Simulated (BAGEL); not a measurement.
# BSiNH2ClF (SMILES F[Si]1(Cl)BN1): HF/STO-3G (density fitting with qzvpp-jkfit)

What is the energy change on altering one bond length of BSiNH2ClF at HF/STO-3G (density fitting with qzvpp-jkfit)? 

Program for the calculation: BAGEL 1.2.2.

1 further run of the same task is left out (set aside as unsound or not needed).

### 1 The molecule

The species is BSiNH2ClF (7 atoms), meant as a singlet with charge 0. As SMILES, `F[Si]1(Cl)BN1`. The coordinates come from a PBE0-D4/def2-TZVP relaxation.

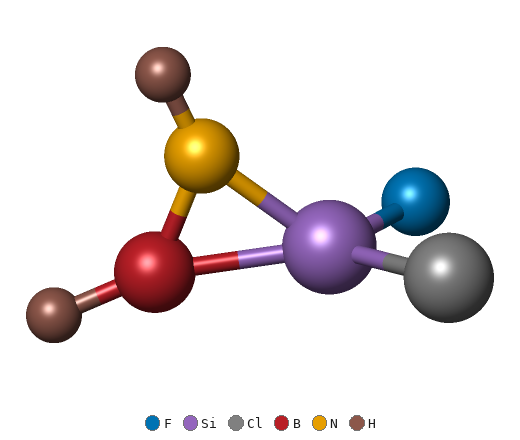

The structure, seen from a chosen angle (fluorine blue, silicon purple, chlorine grey, boron red, nitrogen amber, hydrogen brown).

### 2 A single-point energy at HF/STO-3G (density fitting with qzvpp-jkfit)

File hf.json:

```json
{ "bagel": [

{
  "title": "molecule",
  "basis": "sto-3g",
  "df_basis": "qzvpp-jkfit",
  "angstrom": true,
  "geometry": [
    { "atom": "F", "xyz": [   -0.412200,   -2.179200,   -0.210300 ] },
    { "atom": "Si", "xyz": [   -0.003600,   -0.782500,    0.428000 ] },
    { "atom": "Cl", "xyz": [    1.448800,   -1.240300,    1.779600 ] },
    { "atom": "B", "xyz": [   -0.771300,    0.907300,    0.039600 ] },
    { "atom": "N", "xyz": [    0.347500,    0.475500,   -0.686800 ] },
    { "atom": "H", "xyz": [   -1.454900,    1.876800,    0.033100 ] },
    { "atom": "H", "xyz": [    0.906900,    0.874400,   -1.428900 ] }
  ]
},
{ "title": "hf" },
{ "title": "print", "file": "orbitals.molden", "orbitals": true }

]}
```

Command:

```console
$ BAGEL_NUM_THREADS=1 BAGEL hf.json > hf.out
```

Standard output:

```text
* using 1 threads per process

  ===============================================================
  ===============================================================

  *** Geometry ***

  { "atom" : "F", "xyz" : [     -0.778945,     -4.118091,     -0.397409 ] },
  { "atom" : "Si", "xyz" : [     -0.006803,     -1.478711,      0.808803 ] },
  { "atom" : "Cl", "xyz" : [      2.737835,     -2.343827,      3.362957 ] },
  { "atom" : "B", "xyz" : [     -1.457546,      1.714549,      0.074833 ] },
  { "atom" : "N", "xyz" : [      0.656680,      0.898565,     -1.297864 ] },
  { "atom" : "H", "xyz" : [     -2.749363,      3.546638,      0.062550 ] },
  { "atom" : "H", "xyz" : [      1.713793,      1.652377,     -2.700230 ] },

  Number of auxiliary basis functions:      521

  Since a DF basis is specified, we compute 2- and 3-index integrals:
    o Being stored without compression. Storage requirement is 0.005 GB

  Number of basis functions:       35
  Number of electrons      :       54

    * METHOD: MOLECULE                             0.56

  *** RHF ***

  === Nuclear Repulsion ===
   267.5357598606

      * DIIS with orbital gradients will be used.

  === RHF iteration (sto-3g) ===
      0       -917.46081971          0.01383927           0.07
      1       -917.55633200          0.00480994           0.05
      2       -917.56509538          0.00137704           0.05
      3       -917.56622390          0.00041885           0.05
      4       -917.56635897          0.00007891           0.04
      5       -917.56636664          0.00002018           0.04
      6       -917.56636707          0.00000646           0.04
      7       -917.56636711          0.00000183           0.05
      8       -917.56636712          0.00000048           0.06
      9       -917.56636712          0.00000018           0.06
     10       -917.56636712          0.00000005           0.06
     11       -917.56636712          0.00000001           0.06
     12       -917.56636712          0.00000001           0.06
    * SCF iteration converged.

    * Permanent dipole moment:
           (    0.495313,    -0.537860,     0.684898) a.u.

    * METHOD: HF                                   1.00

    * METHOD: PRINT                                0.00

  ===============================================================
```

It took 2 s on 1 thread of Intel Xeon at 2.50GHz (Skylake/Cascade Lake), shared host.

### 3 The distorted shape at the same level

File hf.json:

```json
{ "bagel" : [

{
  "title" : "molecule",
  "basis" : "sto-3g",
  "df_basis" : "qzvpp-jkfit",
  "angstrom" : true,
  "geometry" : [
    { "atom" : "F", "xyz" : [   -0.691914,   -2.378660,    0.160768 ] },
    { "atom" : "Si", "xyz" : [   -0.283314,   -0.981960,    0.799068 ] },
    { "atom" : "Cl", "xyz" : [    1.169086,   -1.439760,    2.150668 ] },
    { "atom" : "B", "xyz" : [   -1.051014,    0.707840,    0.410668 ] },
    { "atom" : "N", "xyz" : [    0.067786,    0.276040,   -0.315732 ] },
    { "atom" : "H", "xyz" : [   -1.734614,    1.677340,    0.404168 ] },
    { "atom" : "H", "xyz" : [    0.906900,    0.874400,   -1.428900 ] }
  ]
},
{
  "title" : "hf"
},
{
  "title" : "print",
  "file" : "orbitals.molden",
  "orbitals" : true
}

]}
```

Command:

```console
$ BAGEL_NUM_THREADS=1 BAGEL hf.json > hf.out
```

Standard output:

```text
* using 1 threads per process

  ===============================================================
  ===============================================================

  *** Geometry ***

  { "atom" : "F", "xyz" : [     -1.307528,     -4.495016,      0.303807 ] },
  { "atom" : "Si", "xyz" : [     -0.535386,     -1.855635,      1.510020 ] },
  { "atom" : "Cl", "xyz" : [      2.209252,     -2.720752,      4.064174 ] },
  { "atom" : "B", "xyz" : [     -1.986129,      1.337624,      0.776050 ] },
  { "atom" : "N", "xyz" : [      0.128097,      0.521640,     -0.596647 ] },
  { "atom" : "H", "xyz" : [     -3.277945,      3.169713,      0.763767 ] },
  { "atom" : "H", "xyz" : [      1.713793,      1.652377,     -2.700230 ] },

  Number of auxiliary basis functions:      521

  Since a DF basis is specified, we compute 2- and 3-index integrals:
    o Being stored without compression. Storage requirement is 0.005 GB

  Number of basis functions:       35
  Number of electrons      :       54

    * METHOD: MOLECULE                             0.56

  *** RHF ***

  === Nuclear Repulsion ===
   265.3068614513

      * DIIS with orbital gradients will be used.

  === RHF iteration (sto-3g) ===
      0       -917.31344516          0.01685264           0.06
      1       -917.42755735          0.00788924           0.06
      2       -917.44691950          0.00217898           0.06
      3       -917.44900263          0.00059914           0.10
      4       -917.44930837          0.00011134           0.07
      5       -917.44932221          0.00003295           0.07
      6       -917.44932329          0.00001117           0.06
      7       -917.44932342          0.00000356           0.06
      8       -917.44932344          0.00000110           0.06
      9       -917.44932344          0.00000043           0.06
     10       -917.44932344          0.00000015           0.06
     11       -917.44932344          0.00000005           0.05
     12       -917.44932344          0.00000002           0.06
     13       -917.44932344          0.00000001           0.07
    * SCF iteration converged.

    * Permanent dipole moment:
           (    0.519276,    -0.497482,     0.637488) a.u.

    * METHOD: HF                                   1.21

    * METHOD: PRINT                                0.00

  ===============================================================
```

It took 2.2 s on 1 thread of Intel Xeon at 2.50GHz (Skylake/Cascade Lake), shared host.

### 4 Outcome

Level: HF/STO-3G (density fitting with qzvpp-jkfit).

| quantity | value |
| --- | --- |
| first shape: total energy | -917.56637 Eh |
| first shape: dipole moment | 2.55 D |
| first shape: HOMO energy | -8.28 eV |
| first shape: LUMO energy | 7.56 eV |
| first shape: HOMO–LUMO gap | 15.85 eV |
| distorted shape: total energy | -917.44932 Eh |
| distorted shape: dipole moment | 2.44 D |
| distorted shape: HOMO energy | -7.84 eV |
| distorted shape: LUMO energy | 6.40 eV |
| distorted shape: HOMO–LUMO gap | 14.24 eV |
| energy change with the N5–H7 bond stretched from 1.011 to 1.517 Å | 3.185 eV |

**Reading.** With the N5–H7 bond stretched from 1.011 to 1.517 Å the energy rises by 3.18 eV (307 kJ/mol). The first shape isn't relaxed at this level, so the change isn't measured from a minimum. The minimal basis adds a large error of its own.
